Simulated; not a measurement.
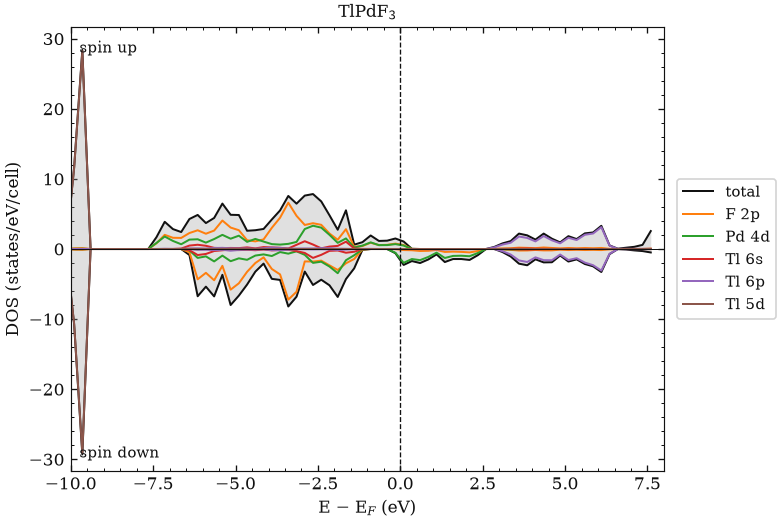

What does this figure show?

Density of states of TlPdF3, space group Pm-3m, 10 atoms in the cell, a structure borrowed from another compound. Method: DFT with LDA, PAW plane waves, Ueff = 3.26 eV on Pd d, spin-polarised, 5×5×5 k mesh, 420 eV cutoff, Fermi-Dirac smearing of 0.1 eV. Energies are counted from the Fermi level. The partial curves are projected on Löwdin-orthogonalised atomic shells. Spin-down states are drawn negative.

It is a metal. The density of states at the Fermi level is about 2.7 per eV and cell (mean within 0.25 eV), or 0.27 per atom. By projected weight, the states within 0.3 eV of the Fermi level are Pd 4d (70 %) and F 2p (30 %). At the Fermi level spin up gives about 1.3 and spin down about 1.4 states per eV, a polarisation (up − down)/(up + down) of about −0.1. The two spin channels differ: the cell has a net moment of 3.3 μB, with spin up in the majority.

This magnetic state lies 77 meV an atom above the lowest one found. The structure was built from a prototype or by substitution, so it need not be a known phase. Spin-orbit coupling is left out, which matters for Tl.

Run time: the run behind this (10 atoms in its input) took 63 s on 2 threads (processor not recorded). The program was a development build.
